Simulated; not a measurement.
# Co(0001) / 4 layers hBN / Co(0001): current against voltage, part 3 of 4

How does Co(0001) / 4 layers hBN / Co(0001) conduct as the bias rises, and where does the voltage fall?

unnamed code; plane-wave DFT, PBE+D3(BJ), PAW files, collinear spin; relaxation of a short slab with its lowest layers held; PAW set soft_1 (the session's first sound run).

So far. Step 2 (Relaxing the junction's middle): The largest force component on a free atom ends at 0.018 eV/Å, under the tolerance of 0.03, after 9 steps.

## (3) The bias sweep (continued)

Level of this step: plane-wave DFT, PBE, PAW files, collinear spin; density and current solved under bias between two reservoirs (Landauer), middle relaxed in a short slab, bulk layers laid on; PAW set soft_1.

The open channels of the leads at 0 V, zone mean by energy, zero at the Fermi level:

```
energy (eV)  channels left up  channels_left down  channels right up  channels_right down
     -0.288             0.533                1.23              0.533                 1.23
     -0.252             0.531                1.26              0.531                 1.26
     -0.216             0.531                1.29              0.531                 1.29
     -0.180             0.594                1.26              0.594                 1.26
     -0.144             0.562                1.27              0.562                 1.29
     -0.108             0.583                1.28              0.583                 1.28
     -0.072             0.583                1.24              0.583                 1.24
     -0.036             0.583                1.30              0.583                 1.30
      0.000             0.583                1.28              0.583                 1.28
      0.036             0.583                1.32              0.583                 1.32
      0.072             0.573                1.28              0.573                 1.28
      0.108             0.573                1.31              0.573                 1.31
      0.144             0.562                1.31              0.562                 1.31
      0.180             0.542                1.26              0.542                 1.26
      0.216             0.562                1.22              0.562                 1.22
      0.252             0.604                1.24              0.604                 1.24
      0.288             0.604                1.20              0.604                 1.20
```

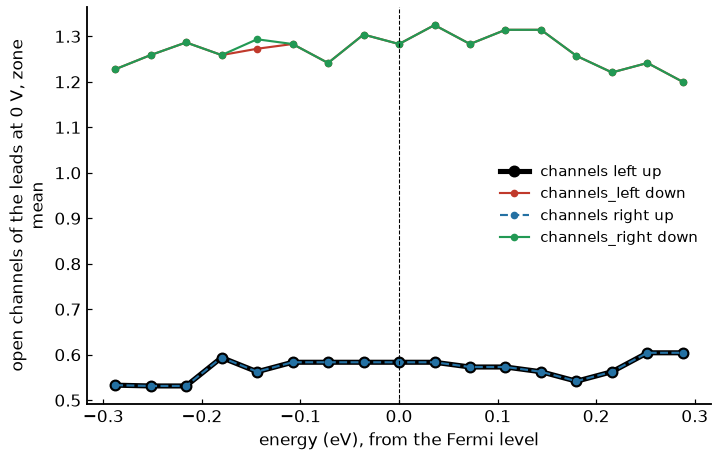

Open channels of the leads at 0 V, zone mean, plotted against energy.

Table of Hartree potential energy less that at 0 V, planar mean by z:

```
z (Å)  0.25 V (eV)  0.5 V (eV)  1 V (eV)
    0      -0.0035    -0.00628   -0.0158
   10        0.122       0.243     0.487
   20        0.122       0.243     0.486
   30        0.121       0.243     0.485
   40      -0.0441     -0.0881    -0.175
   50       -0.128      -0.257    -0.513
   60       -0.128      -0.257    -0.513
   70       -0.109      -0.218    -0.444
```

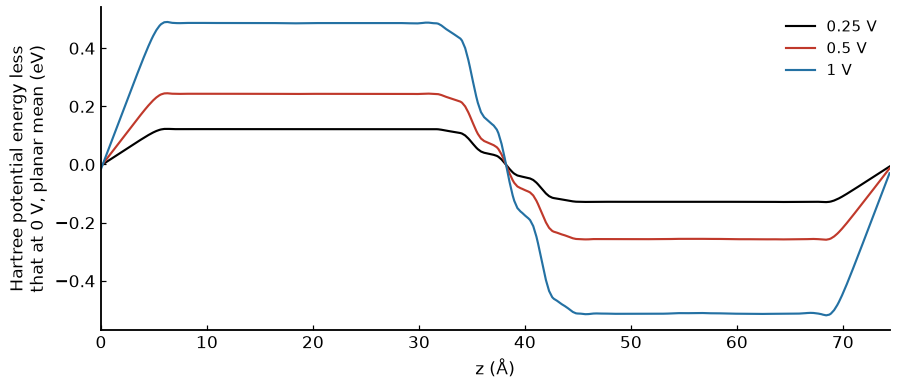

Hartree potential energy less that at 0 V, planar mean against z.

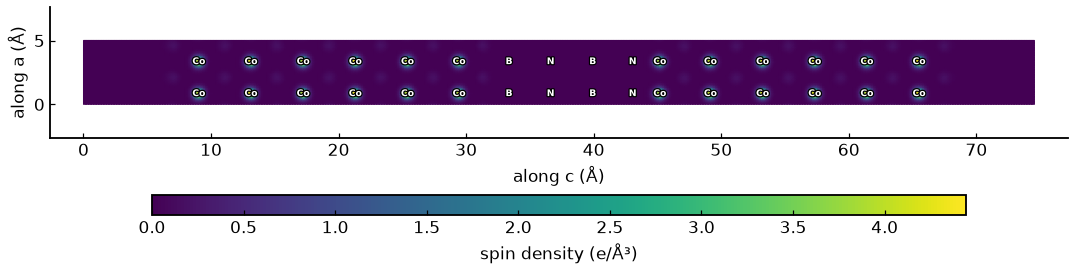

Spin density in the ca plane at fractional y = 0.667, with atoms of Co and B and N within 0.2 Å of it.

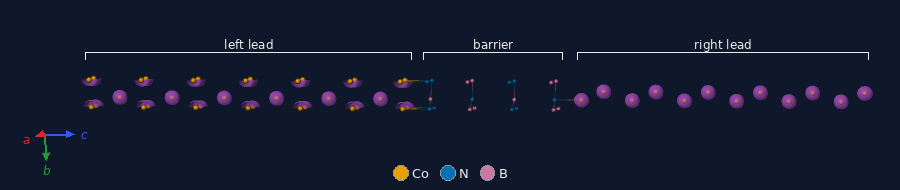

Surface of spin density = 0.48 e/Å³, which holds about 70 % of the integral of its size. Bonds to atoms that aren't drawn are left out.

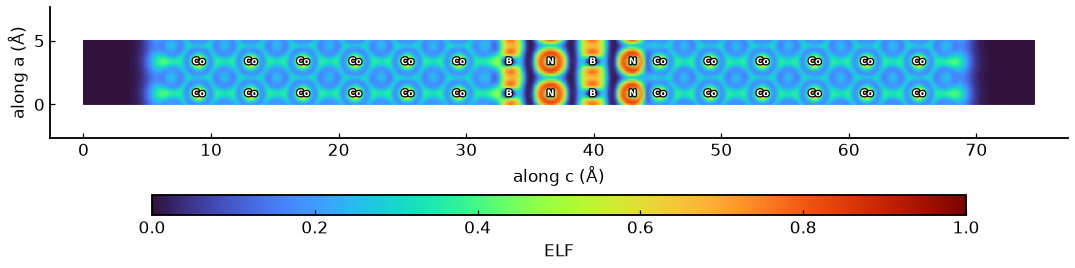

ELF in the ca plane at fractional y = 0.667, with atoms of Co and B and N within 0.2 Å of it. It is the smooth field of the valence electrons, not physical close to the nuclei.

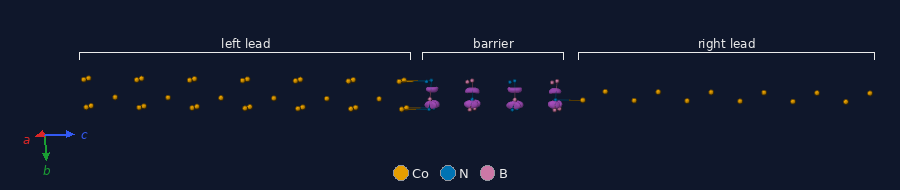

Surface of ELF = 0.85. Bonds to atoms that aren't drawn are left out.

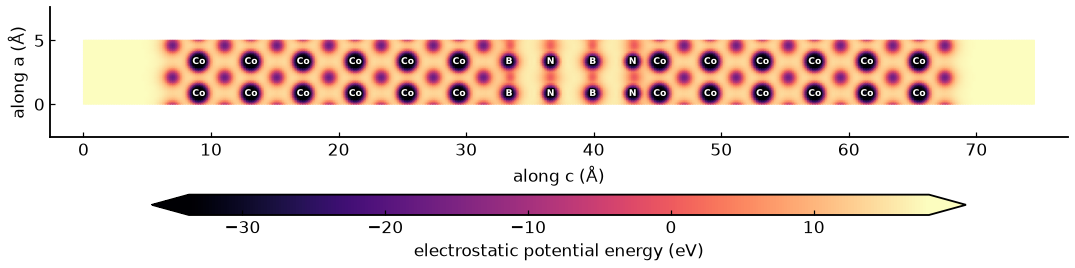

Electrostatic potential energy in the ca plane at fractional y = 0.667, with atoms of Co and B and N within 0.2 Å of it. With pseudopotentials it is smooth inside the atoms' cores, unlike the true potential.

The biased cycles converged, and the potential of a lead differs from one period to the next by at most 22 meV, within some hundredths of an eV as wanted.

By hand: at 1 V the transmission averages 1.5e-5 per spin between −V/2 and V/2, so I ≈ G0 T V = 7.748×10⁻⁵ S × 1.5e-5 × 1 V = 1.1e-9 A, against 1.2e-9 A from the program's sum.

## (4) Slope of the curve

This step: plane-wave DFT, PBE, PAW files, collinear spin; density and current solved under bias between two reservoirs (Landauer), differences of the sweep; PAW set soft_1.

Table of dI/dV by differences by bias:

| bias (V) | dI/dV by differences (G0 a cell) |
| --- | --- |
| 0.125 | 1.6e-5 |
| 0.375 | 1.5e-5 |
| 0.750 | 1.4e-5 |

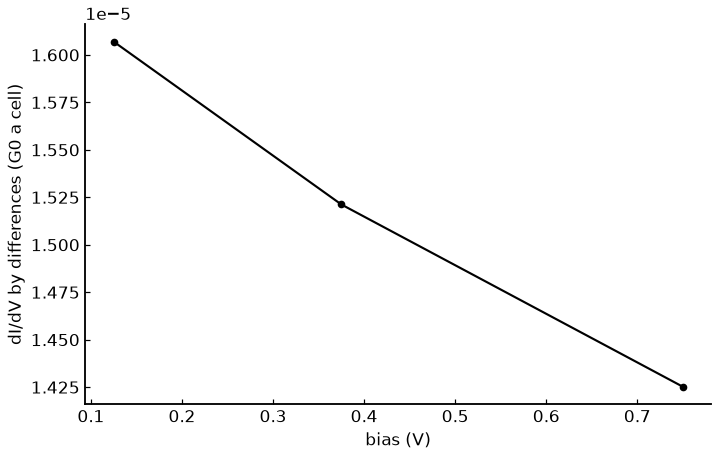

dI/dV by differences against bias.

## (5) The sweep with antiparallel moments

The upper electrode's moments are turned round and all else is kept, so that majority electrons of one side must enter minority states of the other.

This step: plane-wave DFT, PBE, PAW files, collinear spin; density and current solved under bias between two reservoirs (Landauer), middle relaxed in a short slab, bulk layers laid on; PAW set soft_1.

The input, input.yaml:

```yaml
crystal:
  lattice:
    - [2.5054, 0.0, 0.0]
    - [-1.2527, 2.1697400466, 0.0]
    - [0.0, 0.0, 74.554350967]
  atoms:
    - { symbol: Co, position: [0.0, 0.0, 0.0938912338], spin: 2.0 }
    - { symbol: Co, position: [0.3333333333, 0.6666666667, 0.1213161926], spin: 2.0 }
    - { symbol: Co, position: [0.0, 0.0, 0.1487411513], spin: 2.0 }
    - { symbol: Co, position: [0.3333333333, 0.6666666667, 0.1761661101], spin: 2.0 }
    - { symbol: Co, position: [0.0, 0.0, 0.2035910688], spin: 2.0 }
    - { symbol: Co, position: [0.3333333333, 0.6666666667, 0.2310160276], spin: 2.0 }
    - { symbol: Co, position: [0.0, 0.0, 0.2584409863], spin: 2.0 }
    - { symbol: Co, position: [0.3333333333, 0.6666666667, 0.2858659451], spin: 2.0 }
    - { symbol: Co, position: [0.0, 0.0, 0.3132909038], spin: 2.0 }
    - { symbol: Co, position: [0.3333333333, 0.6666666667, 0.3407158626], spin: 2.0 }
    - { symbol: Co, position: [0.0, 0.0, 0.3681408213], spin: 2.0 }
    - { symbol: Co, position: [0.3333333333, 0.6666666667, 0.3949839494], spin: 2.0 }
    - { symbol: Co, position: [0.0, 0.0, 0.4207949957], spin: 2.0 }
    - { symbol: "N", position: [0.0, 0.0, 0.449159496] }
    - { symbol: B, position: [0.3333333333, 0.6666666667, 0.4475198332] }
    - { symbol: "N", position: [0.3333333333, 0.6666666667, 0.4914005385] }
    - { symbol: B, position: [0.0, 0.0, 0.491395297] }
    - { symbol: "N", position: [0.0, 0.0, 0.535522973] }
    - { symbol: B, position: [0.3333333333, 0.6666666667, 0.535529251] }
    - { symbol: "N", position: [0.3333333333, 0.6666666667, 0.5776894485] }
    - { symbol: B, position: [0.0, 0.0, 0.5793114058] }
    - { symbol: Co, position: [0.3333333333, 0.6666666667, 0.6060471643], spin: -2.0 }
    - { symbol: Co, position: [0.6666666667, 0.3333333333, 0.6318591787], spin: -2.0 }
    - { symbol: Co, position: [0.3333333333, 0.6666666667, 0.6592841374], spin: -2.0 }
    - { symbol: Co, position: [0.6666666667, 0.3333333333, 0.6867090962], spin: -2.0 }
    - { symbol: Co, position: [0.3333333333, 0.6666666667, 0.7141340549], spin: -2.0 }
    - { symbol: Co, position: [0.6666666667, 0.3333333333, 0.7415590137], spin: -2.0 }
    - { symbol: Co, position: [0.3333333333, 0.6666666667, 0.7689839724], spin: -2.0 }
    - { symbol: Co, position: [0.6666666667, 0.3333333333, 0.7964089312], spin: -2.0 }
    - { symbol: Co, position: [0.3333333333, 0.6666666667, 0.8238338899], spin: -2.0 }
    - { symbol: Co, position: [0.6666666667, 0.3333333333, 0.8512588487], spin: -2.0 }
    - { symbol: Co, position: [0.3333333333, 0.6666666667, 0.8786838074], spin: -2.0 }
    - { symbol: Co, position: [0.6666666667, 0.3333333333, 0.9061087662], spin: -2.0 }
magnetization:
  spin_polarized: true
kpoints:
  mp_grid: { grid: [9, 9, 1] }
hamiltonian:
  xc: pbe
  pseudopotentials: { kind: paw, paw: { folder: soft_1 } }
scf:
  occupations: { method: fermi_dirac, width: 0.1 }
  max_iter: 80
output:
  current_voltage:
    leads: [[4, 6], [27, 29]]
    bias: [0.25, 0.5, 1.0]
    kmesh: [24, 24]
    de: 0.036
    electrode_ends: [12, 21]
  write_potential: true
  write_density: true
  volumetric_format: npy
```

Command:

```bash
$ dft run input.yaml --threads 4 --pin off --max-ram 15360MiB --backend cpu --events-out ev --progress --plain --runs-dir out
```

Numbers of over 12 decimals in the logs are rounded to 6 here.

The log of the run:

```text
[...]
Crystal: 33 atoms, lattice volume = 405.282 Å³
Basis set: ecut = 420 eV, 7887 PW (Γ)
Bands: 305, of which v1, the nominal top of the filled ones, is band 229 counted from 1 (228 counted from 0)
Symmetry: 6 space group operations
[...]
k-points: 12 of 81 (time reversal used)
[...]
Starting moments: Σ|m| = 50 μB on 25 of 33 sites
[...]
SCF iter   1: F=—  HF=-130317.675765 eV  |F-HF|=—  |Δ(HF+E_count)|=         —  Δρ=5.28e-2 (↑5.28e-2 ↓5.28e-2)  dr2=6.71e1  dr2_m=9.77e-1  M=1.638 μB ∫|m|=45.688 μB  β_m=0.30  ethr=3.10e-3  ⟨swp⟩=6.2  Hψ=29108  notcnv=0  defer=580
[...]
SCF iter  17: F=-130321.072672 eV  HF=-130321.072672 eV  |F-HF|=2.17e-8  |Δ(HF+E_count)|=   1.78e-9  Δρ=8.61e-7 (↑8.18e-7 ↓8.61e-7)  dr2=2.16e-8  dr2_m=6.51e-10  M=1.590 μB ∫|m|=43.947 μB  ethr=6.42e-12  ⟨swp⟩=10.6  Hψ=38148  notcnv=0
SCF 1 converged in 17 iterations: F = -130321.072672 eV  dr2 = 2.16e-8
[...]
bias +0 V, iteration  1: dr2 1.52e-1 eV, mean Fermi level 13.0571 eV
bias +0 V, iteration  2: dr2 6.53e-2 eV, mean Fermi level 13.0589 eV
bias +0 V, iteration  3: dr2 5.74e-3 eV, mean Fermi level 13.0560 eV
bias +0 V, iteration  4: dr2 1.90e-3 eV, mean Fermi level 13.0609 eV
bias +0 V, iteration  5: dr2 1.44e-3 eV, mean Fermi level 13.0580 eV
bias +0 V, iteration  6: dr2 1.64e-4 eV, mean Fermi level 13.0587 eV
bias +0 V, iteration  7: dr2 4.81e-5 eV, mean Fermi level 13.0583 eV
bias +0 V, iteration  8: dr2 1.90e-5 eV, mean Fermi level 13.0587 eV
bias +0 V, iteration  9: dr2 1.07e-5 eV, mean Fermi level 13.0588 eV
bias +0 V, iteration 10: dr2 5.16e-6 eV, mean Fermi level 13.0589 eV
bias +0 V, iteration 11: dr2 3.21e-6 eV, mean Fermi level 13.0588 eV
bias +0 V, iteration 12: dr2 5.02e-7 eV, mean Fermi level 13.0589 eV
bias +0 V, iteration 13: dr2 1.99e-8 eV, mean Fermi level 13.0588 eV
bias +0.25 V, iteration  1: dr2 3.96e2 eV, mean Fermi level 13.0527 eV
bias +0.25 V, iteration  2: dr2 1.61e2 eV, mean Fermi level 13.0565 eV
bias +0.25 V, iteration  3: dr2 7.29e-1 eV, mean Fermi level 13.0553 eV
bias +0.25 V, iteration  4: dr2 7.15e-2 eV, mean Fermi level 13.0546 eV
bias +0.25 V, iteration  5: dr2 9.61e-2 eV, mean Fermi level 13.0580 eV
bias +0.25 V, iteration  6: dr2 5.39e-2 eV, mean Fermi level 13.0558 eV
bias +0.25 V, iteration  7: dr2 1.05e-2 eV, mean Fermi level 13.0561 eV
bias +0.25 V, iteration  8: dr2 6.07e-3 eV, mean Fermi level 13.0555 eV
bias +0.25 V, iteration  9: dr2 6.90e-3 eV, mean Fermi level 13.0558 eV
bias +0.25 V, iteration 10: dr2 3.61e-3 eV, mean Fermi level 13.0551 eV
bias +0.25 V, iteration 11: dr2 2.42e-4 eV, mean Fermi level 13.0554 eV
bias +0.25 V, iteration 12: dr2 1.29e-5 eV, mean Fermi level 13.0553 eV
bias +0.25 V, iteration 13: dr2 8.82e-5 eV, mean Fermi level 13.0555 eV
bias +0.25 V, iteration 14: dr2 8.36e-6 eV, mean Fermi level 13.0554 eV
bias +0.25 V, iteration 15: dr2 2.48e-6 eV, mean Fermi level 13.0554 eV
bias +0.25 V, iteration 16: dr2 5.96e-7 eV, mean Fermi level 13.0554 eV
bias +0.25 V, iteration 17: dr2 1.65e-6 eV, mean Fermi level 13.0554 eV
bias +0.25 V, iteration 18: dr2 1.37e-7 eV, mean Fermi level 13.0554 eV
bias +0.25 V, iteration 19: dr2 1.68e-8 eV, mean Fermi level 13.0554 eV
bias +0.5 V, iteration  1: dr2 4.20e-6 eV, mean Fermi level 13.0520 eV
bias +0.5 V, iteration  2: dr2 3.45e-7 eV, mean Fermi level 13.0519 eV
bias +0.5 V, iteration  3: dr2 2.47e-6 eV, mean Fermi level 13.0519 eV
bias +0.5 V, iteration  4: dr2 2.21e-6 eV, mean Fermi level 13.0519 eV
bias +0.5 V, iteration  5: dr2 2.57e-7 eV, mean Fermi level 13.0519 eV
bias +0.5 V, iteration  6: dr2 3.69e-8 eV, mean Fermi level 13.0519 eV
bias +1 V, iteration  1: dr2 3.84e-5 eV, mean Fermi level 13.0449 eV
bias +1 V, iteration  2: dr2 7.02e-5 eV, mean Fermi level 13.0450 eV
bias +1 V, iteration  3: dr2 5.69e-5 eV, mean Fermi level 13.0451 eV
bias +1 V, iteration  4: dr2 9.94e-5 eV, mean Fermi level 13.0452 eV
bias +1 V, iteration  5: dr2 1.84e-5 eV, mean Fermi level 13.0453 eV
bias +1 V, iteration  6: dr2 9.39e-6 eV, mean Fermi level 13.0452 eV
bias +1 V, iteration  7: dr2 1.44e-6 eV, mean Fermi level 13.0453 eV
bias +1 V, iteration  8: dr2 1.92e-7 eV, mean Fermi level 13.0453 eV
bias +1 V, iteration  9: dr2 1.37e-7 eV, mean Fermi level 13.0453 eV
bias +1 V, iteration 10: dr2 4.23e-8 eV, mean Fermi level 13.0453 eV
transmission: 588 of 5856 steps passed
transmission: 1172 of 5856 steps passed
[...]
transmission: 5856 of 5856 steps passed
[...]
SCF converged after 17 iterations
Magnetization: 1.5899 μB (229.2950 up, 227.7050 down)
Absolute magnetization: 43.9967 μB (∫|ρ↑−ρ↓|, with the PAW one-centre terms)
[...]
Per-site moments (μB) at R_I (Å): [(1.770660, 1.033141), (1.689208, 1.033141), (1.650465, 1.033141), (1.659126, 1.033141), (1.655023, 1.033141), (1.653153, 1.033141), (1.656574, 1.033141), (1.660620, 1.033141), (1.654518, 1.033141), (1.663871, 1.033141), (1.643767, 1.018585), (1.633189, 0.993035), (1.566511, 0.872312), (0.00704442, 0.598805), (-0.00950758, 0.598805), (0.000451494, 0.596679), (-4.619915261064801e-5, 0 [...]
Free energy (F): -130321.072672 eV
[...]
Internal energy: -130320.255628 eV  (E = F + TS)
E sigma→0 (E₀):  -130320.664150 eV
Entropy (-TS):   -0.817045 eV (-24.759 meV/atom)
Fermi energy:    13.054412 eV
[...]
--- Band table (eV; the first three rows and the last of 24) ---
  k-point 0 ↑: bands = [... 225 lower, 12.1678, 12.1805, 12.1805, 12.2035, 12.2035, 12.2528, 12.2528, 12.3339, ... 72 higher]
  k-point 1 ↑: bands = [... 225 lower, 12.2584, 12.2643, 12.2968, 12.3184, 12.3361, 12.3450, 12.3736, 12.4296, ... 72 higher]
  k-point 2 ↑: bands = [... 225 lower, 12.4763, 12.4902, 12.4924, 12.5436, 12.6162, 12.7000, 12.7879, 12.8530, ... 72 higher]
  k-point 11 ↓: bands = [... 225 lower, 13.6853, 13.7903, 13.8825, 13.9074, 13.9178, 13.9339, 13.9603, 13.9738, ... 72 higher]
--- Current–voltage curve ---
[...]
electrodes : end at 31.37 and 45.18 Å
  density    : 330 bands, filled at a thermal energy of 1.000e-1 eV; current at 300 K
[...]
At 0 V the conductance is 6.4427e-10 S, 1.1852e10 S/m².
```

Wall time 35 min (4 threads of Arm Neoverse V2, shared host); peak memory 4.7 GiB.

This step gave:

```
energy at zero smearing                   : -130320.6642 eV
magnetization                             : 1.590 μB
conductance at 0 V                        : 1.19e10 S/m²
conductance at 0 V per cell               : 8.32e-6 G₀
current at 0.25 V                         : 1.68e-10 A
current at 0.5 V                          : 3.54e-10 A
current at 1 V                            : 1.05e-9 A
I/V at the lowest positive bias, per cell : 8.69e-6 G₀
```

Cell area 5.436 Å². Current through one cell against bias:

```
bias (V)  I (nA)  current ampere up (nA)  current_ampere down (nA)
   0.000       0                       0                         0
   0.250   0.168                  0.0930                    0.0753
   0.500   0.354                   0.239                     0.115
   1.000    1.05                   0.770                     0.281
```

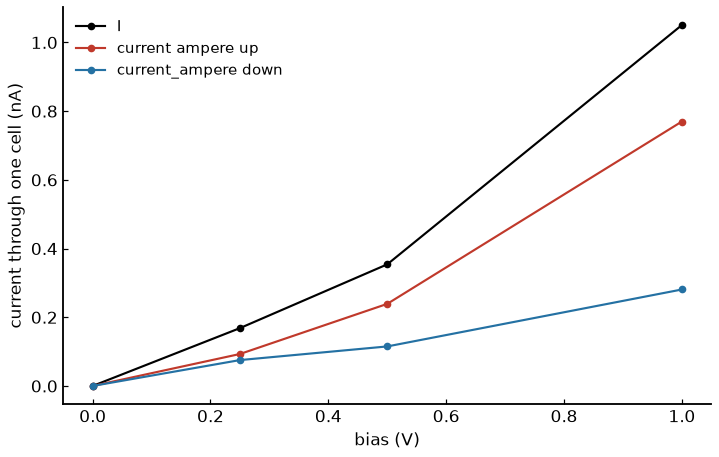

Current through one cell, plotted against bias.

Curves for up to five of the biases; the window between the two Fermi levels is ±V/2. The transmission per spin, zone mean, spin up by energy, zero at the mean Fermi level; read off at these points:

```csv
energy (eV),0 V,0.25 V,0.5 V,1 V
-0.60,-,-,-,3.9e-6
-0.40,-,-,9.9e-6,8.6e-6
-0.20,7.6e-6,8.4e-6,7.9e-6,1.3e-5
-0.07,9.0e-6,8.3e-6,9.8e-6,1.6e-5
0.00,8.1e-6,9.6e-6,1.1e-5,1.9e-5
0.14,1.1e-5,1.2e-5,1.5e-5,2.3e-5
0.20,1.1e-5,1.4e-5,1.8e-5,2.0e-5
0.40,-,-,2.6e-5,3.5e-5
0.43,-,-,2.6e-5,3.6e-5
0.60,-,-,-,4.5e-5
```

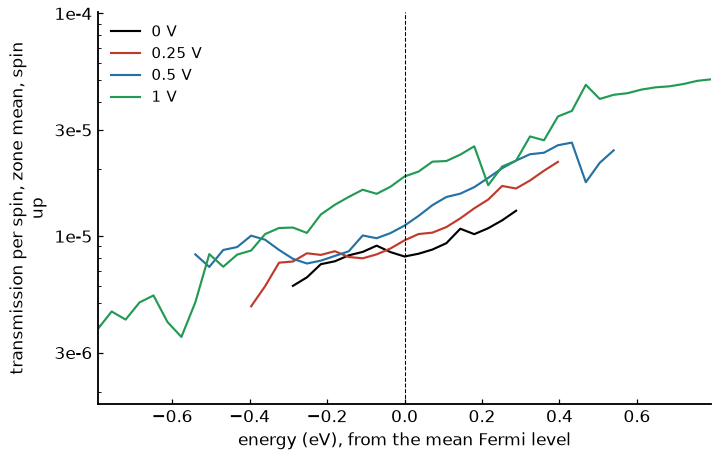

Transmission per spin, zone mean, spin up against energy.

Curves for up to five of the biases; the window between the two Fermi levels is ±V/2. Table of transmission per spin, zone mean, spin down by energy, zero at the mean Fermi level; read off at these points:

```csv
energy (eV),0 V,0.25 V,0.5 V,1 V
-0.72,-,-,-,1.2e-5
-0.60,-,-,-,9.4e-6
-0.40,-,-,5.9e-6,1.0e-5
-0.29,-,3.6e-6,3.2e-6,1.4e-5
-0.20,8.7e-6,2.8e-6,2.6e-6,6.4e-6
0.00,7.9e-6,7.9e-6,7.4e-6,2.5e-6
0.20,1.2e-5,9.3e-6,8.4e-6,5.2e-6
0.40,-,-,1.2e-5,8.3e-6
0.60,-,-,-,1.1e-5
```

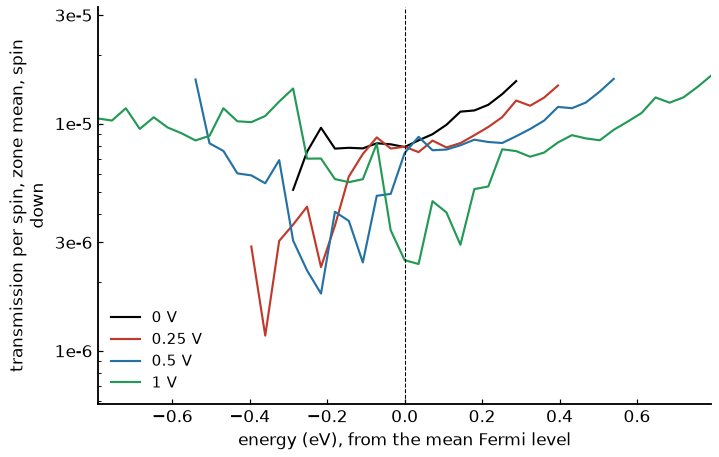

Transmission per spin, zone mean, spin down against energy.

(Part 3 of 4 ends here.)

[Logs are printed without paths, hosts, clocks, repeated set-up lines and the standing remarks that a program may print on its own settings, such as how far it seeks lower states.]

[Hosts, paths, dates, database ids (printed as entryN), source tags and the programs' standing remarks are cut or masked in the printed files.]
